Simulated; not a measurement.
```sh
dft run in.yaml --threads 2 --pin off --events-out ev --progress --plain --max-ram 4352MiB
```

```yaml
crystal:
  periodic: [false, false, false]
  atoms:
    - {symbol: B, position_ang: [-0.261909, -1.072042, 2.134721]}
    - {symbol: C, position_ang: [-0.096896, -0.428466, 0.960790]}
    - {symbol: Si, position_ang: [-0.031695, 0.171266, -0.689424]}
    - {symbol: H, position_ang: [-0.396720, -1.621341, 3.174239]}
    - {symbol: H, position_ang: [0.737346, 1.515239, -0.488643]}
basis:
  gaussian: {orbitals: "def2-TZVPPD.json"}
total_charge: -1
hamiltonian: {xc: r2scan, dispersion: d4}
```

What structure does this define?

It has 5 atoms: 1 carbon, 2 hydrogen, 1 boron and 1 silicon (CH2BSi(-)). All atoms lie on one plane. Coordination, clear cases only: 1 B linear; 1 Si bent.

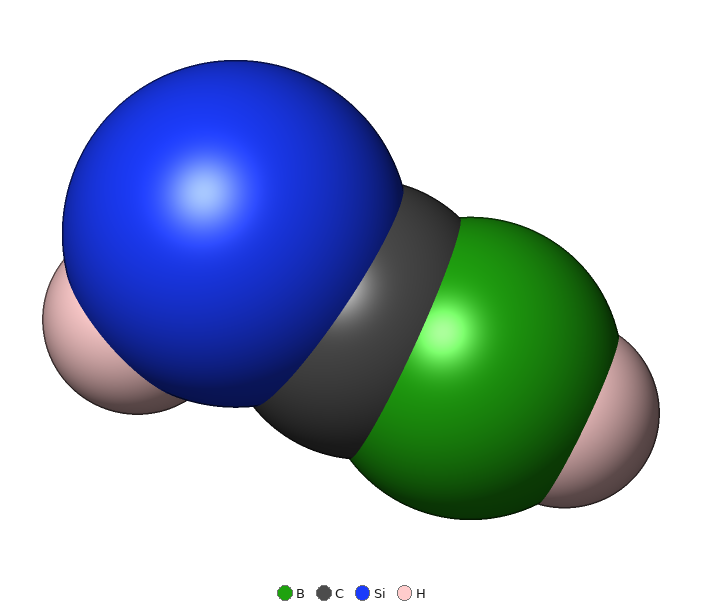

Time and hardware: the r2SCAN-D4/def2-TZVPPD run behind this (5 atoms in its input) took 2.7 s on 2 threads of Arm Neoverse V1. The host was shared with other jobs. The program was a development build.
